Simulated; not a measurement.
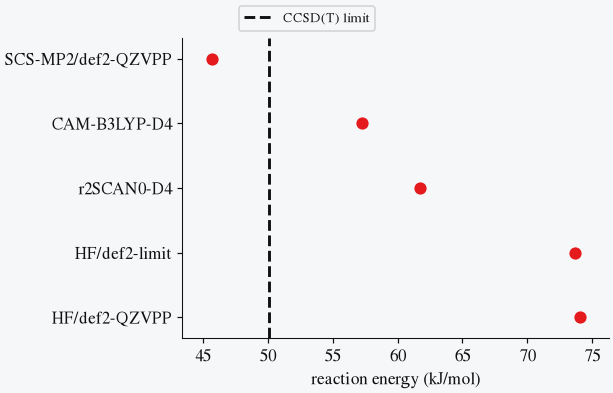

Electronic reaction energy of CH₃BrClInO (C[O][In]([Cl])[Br]) + C₂H₇FSi (FCC[SiH3]) → CH₃ClFInO (C[O][In]([F])[Cl]) + C₂H₇BrSi ([SiH3]CCBr) (SMILES in brackets) at several levels (functionals in def2-TZVPP unless a basis is named), isolated molecules at PBE0-D4 triple-zeta geometries, minima by their frequencies, no zero-point or thermal terms. The line is frozen-core CCSD(T) at the basis limit (MP2 extrapolated from triple and quadruple zeta, plus CCSD(T) less MP2 in a smaller set). The distance of SCS-MP2/def2-QZVPP to the limit includes basis error. Core potentials past Kr.

Which level comes closest to the line (CCSD(T) limit), and which misses most?

Answer. Closest SCS-MP2/def2-QZVPP (45.7 kJ/mol), against 50.1 kJ/mol; farthest HF/def2-QZVPP (74.0 kJ/mol).

What range do the values span, the line included?

Answer. From 45.7 kJ/mol (SCS-MP2/def2-QZVPP) to 74.0 kJ/mol (HF/def2-QZVPP).

Caveats: no scalar relativity up to krypton; outer-core shells are correlated without core-valence functions, which makes the correlated values less sure; spin-orbit coupling is left out, and with In it can shift these values; one conformer of each flexible molecule.
